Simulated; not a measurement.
Single-point calculation of Ca

The run: single-point calculation of Ca (P6₃/mmc, 4 atoms in the cell). Method and program: DFT, PBE, all-electron LAPW, scalar-relativistic, no spin polarisation.

It belongs to a series of runs on one base structure; here: volume scaled by 0.58, LAPW. Figures and captions count atoms from 1; the log counts them from 0 in places.

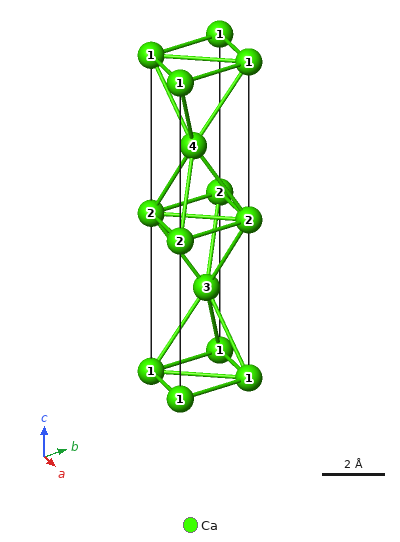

*The input geometry (ball-and-stick view of the cell of the calculation, seen at an oblique angle; atoms are numbered from 1 in the order of the input).*

Key numbers

- outcome: converged
- space group (tolerance 0.01 Å): P6₃/mmc (194)
- electrons in bands (core shells apart): 40
- free energy: −74054.6190 eV
- Fermi energy: 10.273 eV
- pressure: 21.46 GPa
- largest force (length of the vector): under 0.001 eV/Å
- hardware: 1 thread of Intel Xeon (Granite Rapids), 64 GiB of memory available, shared host
- wall time: 5.8 s
- peak memory: 0.35 GiB

Notes

The cell is under a pressure of 21 GPa at this level, so it is not at its equilibrium volume.

Input file
```yaml
crystal:
  lattice:
    - [3.2521831041, 0.0, 0.0]
    - [-1.626091552, 2.8164731859, 0.0]
    - [0.0, 0.0, 10.7167425496]
  atoms:
    - { symbol: Ca, position: [0.0, 0.0, 0.0] }
    - { symbol: Ca, position: [0.0, 0.0, 0.5] }
    - { symbol: Ca, position: [0.3333333333, 0.6666666667, 0.25] }
    - { symbol: Ca, position: [0.6666666667, 0.3333333333, 0.75] }
kpoints:
  mp_grid: { grid: [10, 10, 3] }
scf:
  occupations: { method: fermi_dirac, width: 0.08 }
hamiltonian:
  xc: pbe
  pseudopotentials: { kind: all_electron, lapw: { basis_error: 0.001 } }
output:
  forces: true
  stress: true
  eigenvalues: true
  populations: true
```

Command:
```bash
dft run input.yaml --threads 1 --pin off --max-ram 3072MiB --backend cpu --events-out ev --progress --plain --runs-dir out
```

What the program printed
```
Ca: projections on atomic orbitals take those of the free atom 1s2 2s2 2p6 3s2 3p6 4s2, of charge +0.00 (hamiltonian.pseudopotentials.projection_atoms)
LAPW: plane waves up to 5.912 Å⁻¹, error target 1.0e-3 eV per atom; small_component_spin mean_spin; Ca in spheres of 1.626 Å, 10 of its electrons in bands, Dirac shells [] (how accurate: hamiltonian.pseudopotentials.lapw.basis_error, Limitations)
Engine: dft, x86_64-unknown-linux-gnu
Pseudopotentials: kind: all_electron
Pseudopotential: Ca, LAPW, valence charge 10, lapw/all_electron/scalar/gaussian/Ca, Koelling and Harmon's equation, gaussian nucleus
Functional definition: PBE
  parameter kappa = 0.804
  parameter beta = 0.06672455060314922
  exchange = pbe_x(kappa = kappa, mu = beta*pi^2/3)
  correlation = pbe_c(beta = beta)
Crystal: 4 atoms, lattice volume = 98.162 Å³
Basis set: ecut = 133.174854389541 eV, 315 PW (Γ), exchange–correlation at level 2
Bands: 24, of which v1, the nominal top of the filled ones, is band 20 counted from 1 (19 counted from 0)
Symmetry: 24 space group operations
Space group: P63/mmc (ITA 194), of the structure as read, at distance tolerance 4.6e-5 Å
k-points: 28 of 300
Non-local potential: Ca, projectors of the file, none
Initial density: superposition of atomic densities (chi_scale 0.1, normalization cell)
Initial wavefunctions: plane waves of lowest kinetic energy (no species holds an atomic orbital)
Functional: x = pbe(κ = 0.804, μ = 0.2195149727645171), c = pbe(β = 0.06672455060314922)
iter 1 solved again at ethr=2.56e-4 eV; its pass at ethr=1.00e-1 eV (dr2=1.02e-1 eV) is discarded
SCF iter   1: F=—  HF=-74054.637052 eV  |F-HF|=—  |Δ(HF+E_count)|=         —  Δρ=8.45e-3  dr2=9.97e-2  ethr=2.56e-4  ⟨swp⟩=5.7  Hψ=10034  notcnv=0
automatic band count: the SCF goes on with 28 bands, as 24 were too few: the levels above may hold too much charge
preconditioner: auto → Kerker (q_TF=auto, 2.349 Å⁻¹)  [metal: Δε(μ)=0.010 eV  Ē_g=2.817 eV  σ=0.080 eV  W_gap=0.03  n_scr=26 (ndim 8)  ℏωp=10.6 eV  f_vac=0.000  D(μ)=3.49/eV (n_scr^D=38)]
SCF iter   2: F=—  HF=-74054.621094 eV  |F-HF|=—  |Δ(HF+E_count)|=   1.60e-2  Δρ=6.44e-3  dr2=5.97e-2  ethr=2.49e-4  ⟨swp⟩=2.0  Hψ=2536  notcnv=0
SCF iter   3: F=—  HF=-74054.620284 eV  |F-HF|=—  |Δ(HF+E_count)|=   8.11e-4  Δρ=2.61e-3  dr2=1.02e-2  ethr=1.49e-4  ⟨swp⟩=2.0  Hψ=2520  notcnv=0
iter 4 solved again at ethr=6.25e-7 eV; its pass at ethr=2.55e-5 eV (dr2=2.50e-4 eV) is discarded
SCF iter   4: F=—  HF=-74054.619024 eV  |F-HF|=—  |Δ(HF+E_count)|=   1.26e-3  Δρ=3.94e-4  dr2=2.48e-4  ethr=6.25e-7  ⟨swp⟩=2.1  Hψ=4091  notcnv=0
SCF iter   5: F=—  HF=-74054.619054 eV  |F-HF|=—  |Δ(HF+E_count)|=   3.01e-5  Δρ=1.54e-4  dr2=9.27e-5  ethr=6.20e-7  ⟨swp⟩=2.4  Hψ=2534  notcnv=0
SCF iter   6: F=—  HF=-74054.619029 eV  |F-HF|=—  |Δ(HF+E_count)|=   2.50e-5  Δρ=7.25e-5  dr2=6.97e-6  ethr=2.32e-7  ⟨swp⟩=2.3  Hψ=2532  notcnv=0
SCF iter   7: F=—  HF=-74054.619029 eV  |F-HF|=—  |Δ(HF+E_count)|=   5.23e-7  Δρ=2.92e-5  dr2=1.18e-6  ethr=1.74e-8  ⟨swp⟩=2.1  Hψ=2524  notcnv=0
SCF iter   8: F=-74054.619029 eV  HF=-74054.619029 eV  |F-HF|=1.55e-8  |Δ(HF+E_count)|=   1.09e-7  Δρ=3.63e-6  dr2=3.19e-8  ethr=2.94e-9  ⟨swp⟩=2.0  Hψ=2522  notcnv=0
SCF 1 converged in 8 iterations: F = -74054.619029 eV  dr2 = 3.19e-8
```

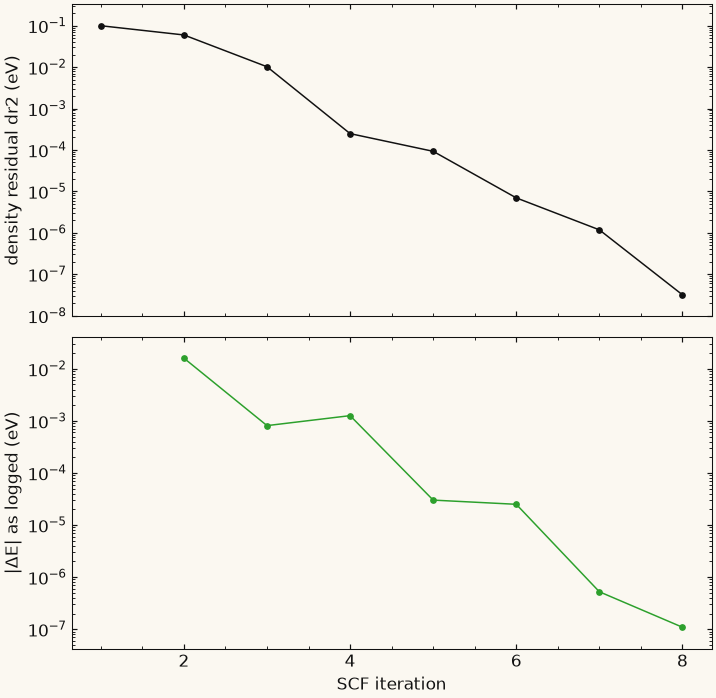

*Convergence of the self-consistent field: density residual dr2 and size of the energy change against the SCF iteration.*

The residual falls at every step.

```
SCF converged after 8 iterations
Free energy (F): -74054.619029 eV
Harris-Foulkes:  -74054.619029 eV  (|F-HF|=1.55e-8)
Internal energy: -74054.541388 eV  (E = F + TS)
E sigma→0 (E₀):  -74054.580209 eV
Entropy (-TS):   -0.077642 eV (-19.410 meV/atom)
Fermi energy:    10.273234 eV
--- Per-component energies (eV) ---
  E_band       = -453.303453
  E_kinetic    = 74669.921488
  E_xc         = -3945.340427
  E_electrostatic = -144779.122449  (all electrons and nuclei)
  E_smearing   = -0.077642  (= −TS)
  E_closure    = 0.000000  (closes the sum)
  E_atoms      = -74050.242350  (free atoms, spherical and without spin; not in F)
  Σ components = -74054.619029   (vs F -74054.619029, Δ=0.00e0)
  Basis errors (estimates in eV, not in F): energy 3.3e-4 per atom: plane waves 2.8e-4 (1.4e-4 summed), levels above the bands 3.8e-18, relativity 1.0e-8, radial functions 4.1e-5, core shells 3.6e-8; eigenvalues (radial functions only) 1.3e-6; not estimated: angular momenta, meshes, grids; target (lapw.basis_error) 1.0e-3; muffin-tin radii Ca 1.626 Å
--- Forces (eV/Å), atoms counted from 1 ---
  atom   1  Ca     0.00000000     0.00000000     0.00000000
  atom   2  Ca     0.00000000     0.00000000     0.00000000
  atom   3  Ca    -0.00000000     0.00000000    -0.00000000
  atom   4  Ca     0.00000000    -0.00000000     0.00000000
  max |Σ_I F_I| component: 4.63e-18 eV/Å
--- Stress (GPa, compression-positive) ---
       21.410034      -0.000000       0.000000
       -0.000000      21.410034       0.000000
        0.000000       0.000000      21.563731
  P = ⅓ Tr σ = 21.4613 GPa (214.613 kbar)
--- Band table (eV; the first three rows and the last of 28) ---
  k-point 0: bands = ["-30.6985", "-30.6346", "-30.6250", "-30.5600", "-12.1566", "-11.7580", "-11.7499", "-11.4269", "-11.4269", "-11.3830", "-11.3830", "-11.3733", "-11.3733", "-11.3289", "-11.3289", "-11.3233", "5.5308", "7.0803", "7.0859", "8.9768", "11.1277", "11.9159", "11.9396", "13.0654", "13.0654", "13.1629", "13.1629", "13.1638"]
  k-point 1: bands = ["-30.6894", "-30.6646", "-30.5948", "-30.5694", "-12.1041", "-11.9584", "-11.5425", "-11.4204", "-11.4204", "-11.4029", "-11.4029", "-11.3828", "-11.3532", "-11.3532", "-11.3354", "-11.3354", "5.7250", "6.2749", "7.9792", "8.7021", "11.1931", "11.4579", "12.4909", "12.9705", "13.1253", "13.1253", "13.1973", "13.1973"]
  k-point 2: bands = ["-30.6863", "-30.6254", "-30.6158", "-30.5537", "-12.1286", "-11.7648", "-11.7574", "-11.4909", "-11.4464", "-11.4299", "-11.4241", "-11.3974", "-11.3939", "-11.3876", "-11.3379", "-11.3316", "5.7829", "7.2932", "7.2987", "9.2163", "10.9702", "11.7997", "11.9021", "12.7271", "12.8889", "12.9554", "13.2551", "13.3192"]
  k-point 27: bands = ["-30.5301", "-30.5276", "-30.5147", "-30.5122", "-11.9988", "-11.9795", "-11.9738", "-11.9106", "-11.8376", "-11.8230", "-11.7523", "-11.7258", "-11.5924", "-11.5345", "-11.5046", "-11.4866", "10.0099", "10.0711", "10.1374", "10.1605", "10.5415", "10.5540", "10.8212", "10.8516", "11.6625", "11.6805", "11.8476", "12.0530"]
--- Löwdin populations: 4 sites ---
  site symbol       q [e]
     0     Ca     19.4443
     1     Ca     19.4443
     2     Ca     19.4653
     3     Ca     19.4653
  spilling = 0.027260 (of n_electrons = 80.000000)
```

File populations.tsv
```
# site	symbol	l	j	q
# orbitals = lowdin
# n_electrons = 80.000000
# spilling = 0.027260
# projection_atom_Ca: 1s2 2s2 2p6 3s2 3p6 4s2
0	Ca	0_1S	-	1.999992
0	Ca	0_2S	-	1.999499
0	Ca	0_3S	-	1.987630
0	Ca	0_4S	-	1.465477
0	Ca	1_2P	-	5.999994
0	Ca	1_3P	-	5.991684
1	Ca	0_1S	-	1.999992
1	Ca	0_2S	-	1.999499
1	Ca	0_3S	-	1.987630
1	Ca	0_4S	-	1.465477
1	Ca	1_2P	-	5.999994
1	Ca	1_3P	-	5.991684
2	Ca	0_1S	-	1.999992
2	Ca	0_2S	-	1.999508
2	Ca	0_3S	-	1.987827
2	Ca	0_4S	-	1.486659
2	Ca	1_2P	-	5.999994
2	Ca	1_3P	-	5.991350
3	Ca	0_1S	-	1.999992
3	Ca	0_2S	-	1.999508
3	Ca	0_3S	-	1.987827
3	Ca	0_4S	-	1.486659
3	Ca	1_2P	-	5.999994
3	Ca	1_3P	-	5.991350
```
